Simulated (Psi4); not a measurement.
# C4H8O (butyraldehyde) at CCSD/6-31G(d) (spherical functions)

What is the energy change on altering one bond length of C4H8O (butyraldehyde) at CCSD/6-31G* (spherical functions)? 

The calculation is run with Psi4 1.11.

3 further runs of the same task are left out: 3 set aside as unsound or not needed.

### Step 1. Starting point

The species is C4H8O (13 atoms), meant as a singlet with charge 0. SMILES: `CCCC=O`. The coordinates come from a PBE0-D4/def2-TZVP relaxation. This is one conformer, not always the lowest.

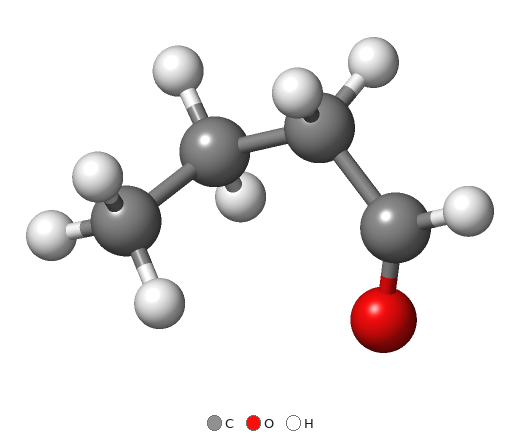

Viewed from a chosen angle; carbon grey, oxygen red, hydrogen white.

### Step 2. The energy at CCSD/6-31G(d) (spherical functions)

The input, calc.dat:

```
memory 1.6 GB

molecule molecule1 {
  0 1
  C
  C 1 r2
  C 2 r3 1 a3
  C 3 r4 2 a4 1 d4
  O 4 r5 3 a5 2 d5
  H 1 r6 2 a6 3 d6
  H 1 r7 6 a7 2 d7
  H 1 r8 6 a8 7 d8
  H 2 r9 3 a9 4 d9
  H 2 r10 9 a10 3 d10
  H 3 r11 4 a11 5 d11
  H 3 r12 11 a12 4 d12
  H 4 r13 5 a13 3 d13

  r2 = 1.52001
  r3 = 1.517696
  a3 = 113.02975
  r4 = 1.499387
  a4 = 115.10158
  d4 = 72.46232
  r5 = 1.200628
  a5 = 125.15353
  d5 = 5.65247
  r6 = 1.092007
  a6 = 111.05976
  d6 = 179.18224
  r7 = 1.094131
  a7 = 107.5917
  d7 = 121.75519
  r8 = 1.091278
  a8 = 107.76916
  d8 = 116.39433
  r9 = 1.093918
  a9 = 108.7428
  d9 = -165.40542
  r10 = 1.093575
  a10 = 106.76603
  d10 = -117.16881
  r11 = 1.098559
  a11 = 107.36013
  d11 = 130.7725
  r12 = 1.099294
  a12 = 104.57945
  d12 = -111.94206
  r13 = 1.113016
  a13 = 120.20493
  d13 = -178.8833
  symmetry c1
}

set puream true
set e_convergence 1e-09
set d_convergence 1e-08
set scf_type pk
set num_frozen_docc 5

e_tot, wfn = energy('ccsd/6-31G*', return_wfn=True)
```

Command:

```sh
psi4 -i calc.dat -o calc.out -n 1
```

calc.out, cut to the lines that bear on the results:

```text
[...]
  Running in c1 symmetry.
[...]
  Nuclear repulsion =  176.442060051352883
[...]
  Multiplicity = 1
[...]
  Nalpha       = 20
  Nbeta        = 20
[...]
    Number of basis functions: 86
[...]
   @RHF iter   1:  -230.83377836222374   -8.21160e-01   6.00602e-03 ADIIS/DIIS
[...]
   @RHF iter  13:  -230.98419339829047   -2.35900e-12   6.37536e-09 DIIS
[...]
    Orbital Energies [Eh]
    ---------------------
    Doubly Occupied:
       1A    -20.563178     2A    -11.331487     3A    -11.237814
       4A    -11.223507     5A    -11.208368     6A     -1.397367
       7A     -1.081344     8A     -0.973630     9A     -0.848672
      10A     -0.761516    11A     -0.684805    12A     -0.638429
      13A     -0.622259    14A     -0.581340    15A     -0.563276
      16A     -0.518516    17A     -0.494969    18A     -0.481812
      19A     -0.479849    20A     -0.413765
[...]
  @RHF Final Energy:  -230.98419339829047
   => Energetics <=
    Nuclear Repulsion Energy =            176.4420600513528825
    One-Electron Energy =                -662.6407003901728103
    Two-Electron Energy =                 255.2144469405294558
    Total Energy =                       -230.9841933982904720
[...]
 Multipole Moments:
 ------------------------------------------------------------------------------------
     Multipole            Electronic (a.u.)      Nuclear  (a.u.)        Total (a.u.)
 ------------------------------------------------------------------------------------
 L = 1.  Multiply by 2.5417464519 to convert [e a0] to [Debye]
 Dipole X            :          4.2384911           -5.2597369           -1.0212459
 Dipole Y            :         -2.8734665            2.6274956           -0.2459709
 Dipole Z            :          1.8231818           -1.4304560            0.3927258
 Magnitude           :                                                    1.1214626
[...]
      * MP2 total energy                      = -231.670182071198610
[...]
      * CCSD total energy                     = -231.719014191695095
[...]
```

Run time: 19 s. Hardware: 1 thread of AMD EPYC 9R45 (Zen 5), shared host; peak memory 0.52 GiB.

### Step 3. The distorted shape at the same level

The input, c4h8o.xyz:

```xyz
13
C4H8O
C     -1.057042     1.072393     0.736880
C      0.459158     1.168293     0.785580
C      1.143458     0.278993    -0.236320
C      1.031858     0.741493    -1.658220
O      0.541458     1.778993    -2.011220
H     -1.515242     1.712893     1.493380
H     -1.392642     0.047893     0.923680
H     -1.438442     1.382493    -0.237420
H      0.814858     0.895293     1.783380
H      0.767258     2.203293     0.613080
H      0.464500    -1.576800    -0.164500
H      2.220758     0.187393    -0.037620
H      1.466358     0.043593    -2.408520
```

The input, job.py:

```python
import psi4

psi4.set_memory(1600000000)
psi4.set_num_threads(1)
psi4.set_output_file('output.dat', False)

with open('c4h8o.xyz') as f:
    atoms = ''.join(f.readlines()[2:])
molecule = psi4.geometry('0 1\n' + atoms + 'symmetry c1')

options = {'basis': '6-31G*', 'puream': True, 'e_convergence': 1e-09, 'd_convergence': 1e-08, 'scf_type': 'pk', 'num_frozen_docc': 5}
psi4.set_options(options)

e = psi4.energy('ccsd')
print('E =', round(e, 9))
for k, v in sorted(psi4.core.scalar_variables().items()):
    print(f'{k:45s} {v:18.10f}')
```

Command:

```sh
python job.py
```

output.dat, cut to the lines that bear on the results:

```text
[...]
  Running in c1 symmetry.
[...]
  Nuclear repulsion =  173.753094407340427
[...]
  Multiplicity = 1
[...]
  Nalpha       = 20
  Nbeta        = 20
[...]
    Number of basis functions: 86
[...]
   @RHF iter   1:  -230.64883719574848   -1.00937e+00   6.22103e-03 DIIS/ADIIS
[...]
   @RHF iter  13:  -230.84416680341332   -4.03588e-12   6.20915e-09 DIIS
[...]
    Orbital Energies [Eh]
    ---------------------
    Doubly Occupied:
       1A    -20.576487     2A    -11.344777     3A    -11.312343
       4A    -11.239183     5A    -11.212120     6A     -1.409621
       7A     -1.084088     8A     -0.973237     9A     -0.858589
      10A     -0.757194    11A     -0.688685    12A     -0.642030
      13A     -0.622854    14A     -0.591838    15A     -0.541372
      16A     -0.518315    17A     -0.505896    18A     -0.490435
      19A     -0.429287    20A     -0.381542
[...]
  @RHF Final Energy:  -230.84416680341332
   => Energetics <=
    Nuclear Repulsion Energy =            173.7530944073404271
    One-Electron Energy =                -656.8347355791420341
    Two-Electron Energy =                 252.2374743683882912
    Total Energy =                       -230.8441668034133158
[...]
 Multipole Moments:
 ------------------------------------------------------------------------------------
     Multipole            Electronic (a.u.)      Nuclear  (a.u.)        Total (a.u.)
 ------------------------------------------------------------------------------------
 L = 1.  Multiply by 2.5417464519 to convert [e a0] to [Debye]
 Dipole X            :          2.2608062           -1.7157576            0.5450485
 Dipole Y            :          2.5710023           -2.9546211           -0.3836188
 Dipole Z            :         -4.9337969            5.4419375            0.5081406
 Magnitude           :                                                    0.8381218
[...]
      * MP2 total energy                      = -231.545674257370820
[...]
      * CCSD total energy                     = -231.603981683040018
```

Standard output:

```text
E = -231.603981683
CC D1 DIAGNOSTIC                                    0.0656705705
CC D2 DIAGNOSTIC                                    0.2875506082
CC NEW D1 DIAGNOSTIC                                0.0656705705
CC T1 DIAGNOSTIC                                    0.0165506480
CCSD CORRELATION ENERGY                            -0.7598148796
CCSD DOUBLES ENERGY                                -0.7598148796
CCSD ITERATIONS                                    21.0000000000
CCSD OPPOSITE-SPIN CORRELATION ENERGY              -0.6068709309
CCSD SAME-SPIN CORRELATION ENERGY                  -0.1529439487
CCSD SINGLES ENERGY                                 0.0000000000
CCSD TOTAL ENERGY                                -231.6039816830
CURRENT CORRELATION ENERGY                         -0.7598148796
CURRENT ENERGY                                   -231.6039816830
CURRENT REFERENCE ENERGY                         -230.8441668034
DD SOLVATION ENERGY                                 0.0000000000
HF KINETIC ENERGY                                 230.3991580347
HF POTENTIAL ENERGY                              -461.2433248381
HF TOTAL ENERGY                                  -230.8441668034
HF VIRIAL RATIO                                     2.0019314687
MP2 CORRELATION ENERGY                             -0.7015074540
MP2 DOUBLES ENERGY                                 -0.7015074540
MP2 OPPOSITE-SPIN CORRELATION ENERGY               -0.5304213749
MP2 SAME-SPIN CORRELATION ENERGY                   -0.1710860791
MP2 SINGLES ENERGY                                 -0.0000000000
MP2 TOTAL ENERGY                                 -231.5456742574
NUCLEAR REPULSION ENERGY                          173.7530944073
ONE-ELECTRON ENERGY                              -656.8347355791
PCM POLARIZATION ENERGY                             0.0000000000
PE ENERGY                                           0.0000000000
SCF ITERATION ENERGY                             -230.8441668034
SCF ITERATIONS                                     13.0000000000
SCF TOTAL ENERGY                                 -230.8441668034
TWO-ELECTRON ENERGY                               252.2374743684
```

Run time: 20 s. Hardware: 1 thread of AMD EPYC 9R45 (Zen 5), shared host; peak memory 0.52 GiB.

### Step 4. Summary of results

Level: CCSD/6-31G* (spherical functions), 5 core orbitals frozen.

| quantity | value |
| --- | --- |
| first shape: total energy | -231.71901 Eh |
| first shape: HOMO energy (Hartree–Fock orbitals) | -11.26 eV |
| first shape: LUMO energy (Hartree–Fock orbitals) | 4.36 eV |
| first shape: HOMO–LUMO gap (Hartree–Fock orbitals) | 15.62 eV |
| first shape: correlation energy (5 core orbitals frozen) | -734.8 mEh |
| first shape: T1 diagnostic | 0.012 |
| distorted shape: total energy | -231.60398 Eh |
| distorted shape: HOMO energy (Hartree–Fock orbitals) | -10.38 eV |
| distorted shape: LUMO energy (Hartree–Fock orbitals) | 1.49 eV |
| distorted shape: HOMO–LUMO gap (Hartree–Fock orbitals) | 11.87 eV |
| distorted shape: correlation energy (5 core orbitals frozen) | -759.8 mEh |
| distorted shape: T1 diagnostic | 0.017 |
| energy change with the C3–H11 bond stretched from 1.099 to 1.977 Å | 3.130 eV |

**Reading.** With the C3–H11 bond stretched from 1.099 to 1.977 Å the energy rises by 3.13 eV (72 kcal/mol). The first shape isn't relaxed at this level, so the change isn't measured from a minimum. A restricted reference can't describe the breaking bond well at this length.
